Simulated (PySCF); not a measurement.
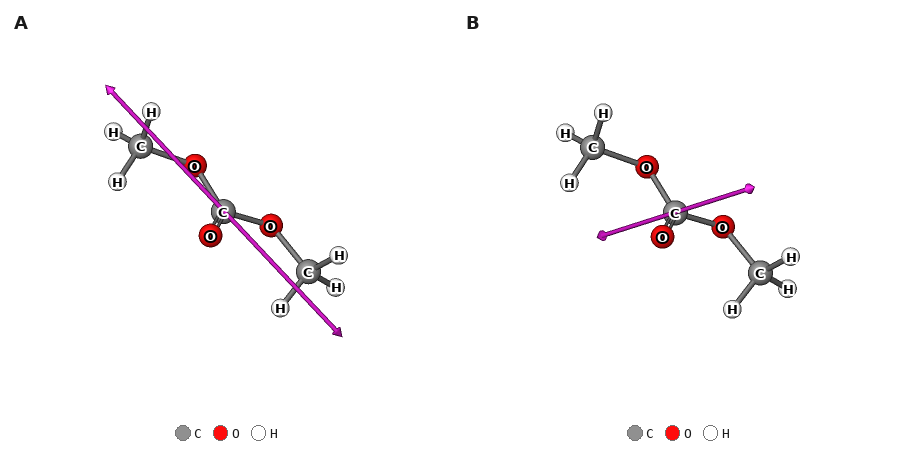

The double arrows show the directions of two transition dipoles from the ground state (lengths mean nothing). Geometry: a frame of a GFN2-xTB molecular-dynamics simulation, not a minimum. Method: TDDFT PBE0/def2-SVPD, vertical, gas phase, core orbitals frozen in the response (PySCF 2.14.0).

### One belongs to singlet state 3 and one to singlet state 4. Which is which?

A: state 4, 8.33 eV (149 nm), oscillator strength 0.020, mainly HOMO−2 → LUMO (weight 0.92).
B: state 3, 8.22 eV (151 nm), oscillator strength 0.023, mainly HOMO−1 → LUMO (weight 0.92).

The TDDFT PBE0/def2-SVPD run behind this (12 atoms in its input) took 14 s of wall time on one thread of Intel Xeon Platinum 8559C, with a peak memory of 0.73 GiB. The host was shared with other jobs.
